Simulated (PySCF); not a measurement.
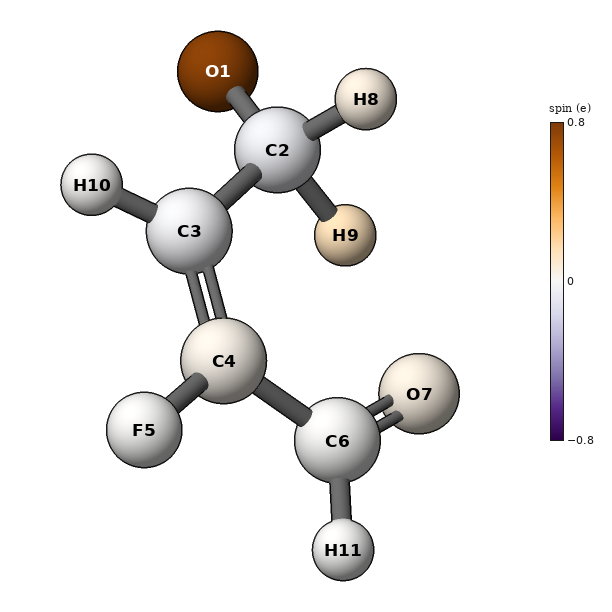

Atoms are coloured by their Mulliken spin populations. State: neutral, doublet. Computed geometry: GFN2-xTB optimisation. No frequency run is at hand to confirm it as a minimum. Level of theory: UKS B3LYP, pcH-1 on C F H O, non-relativistic (PySCF 2.14.0).

Give the Mulliken spin populations atom by atom.

```
atom  value (e)
  O1       0.75
  C2      −0.04
  C3      −0.02
  C4       0.04
  F5       0.00
  C6       0.01
  O7       0.05
  H8       0.06
  H9       0.14
 H10       0.01
 H11       0.00
```

Mulliken values depend strongly on the basis set.

Timing: the PySCF run behind this (11 atoms in its input) needed 38 s of wall time on one thread of Arm Neoverse V1, with a peak memory of 0.76 GiB. The host was shared, so the time is rough.
